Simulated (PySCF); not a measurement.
The calculation's input:

```
{"job": {"kind": "nmr", "xc": "PBE0", "basis": "pcSseg-1"}, "charge": 0, "multiplicity": 1}
C     -1.156808    -1.941014     1.561346
N     -0.349493    -1.040023     1.240071
Si    -0.317510     0.171870     0.009553
Si    -1.665477    -0.024004    -1.878152
Si    -0.378070     2.132201     1.274198
C      1.503041     0.030477    -0.604271
C      2.546951    -0.552860     0.300402
O      1.757782     0.467868    -1.706655
H     -0.940805    -2.567598     2.422702
H     -2.090890    -2.155435     1.035223
H     -1.938710     1.278683    -2.489421
H     -2.975864    -0.578362    -1.499451
H     -1.133430    -0.916709    -2.909279
H     -1.002091     3.200679     0.488455
H     -1.166099     1.998822     2.501418
H      0.947132     2.615973     1.671825
H      2.290657    -1.592510     0.492456
H      2.520562    -0.030703     1.253963
H      3.539320    -0.488103    -0.141515
```

Launched as:

```sh
OMP_NUM_THREADS=1 python probes_run.py task.json out
```

Geometry: GFN2-xTB.

The calculation used PBE0/pcSseg-1, SCF density, gas phase, non-relativistic (PySCF).

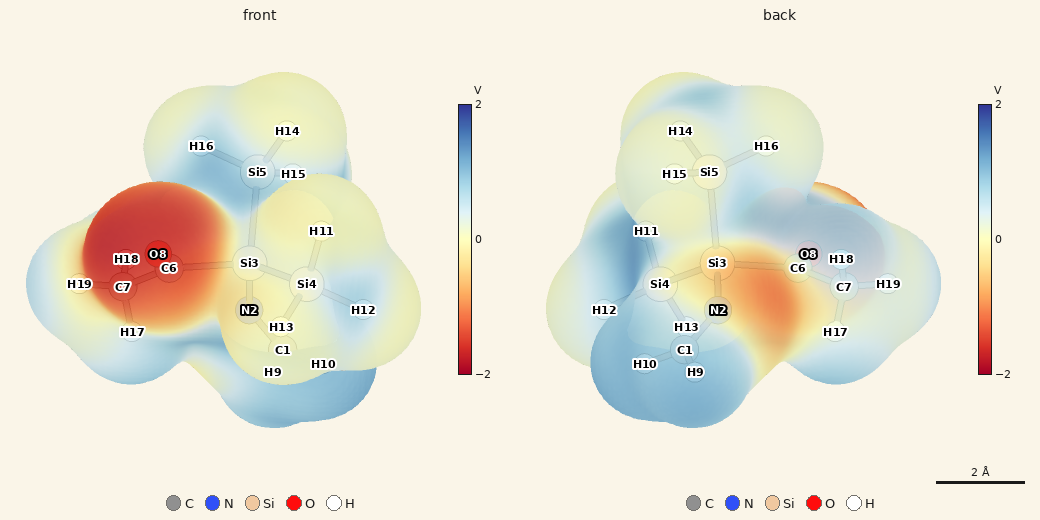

C₃H₁₁NOSi₃ (SMILES C=N[Si]([SiH3])([SiH3])C(C)=O). The molecular electrostatic potential painted on the density surface at 0.002 e/bohr³, seen from the front and from behind; the colour scale runs from red (negative) to blue (positive).

Q: Which sites attract a positive test charge, and which a negative one?

A: A positive charge is drawn to the negative regions and a negative charge to the positive ones. The most negative region (about −1.7 V) lies over O8, the most positive (about +1.3 V) over Si3, Si4 and Si5. O8 is a likely acceptor of a hydrogen bond.

Q: How polar is the molecule by this calculation?

A: Its dipole moment is 3.26 D.

Timing: the PBE0/pcSseg-1 NMR shielding run behind this (19 atoms in its input) took 52 s (wall time) on one thread of Arm Neoverse V2, with a peak memory of 1 GiB. The host was shared with other jobs, which can slow a run.
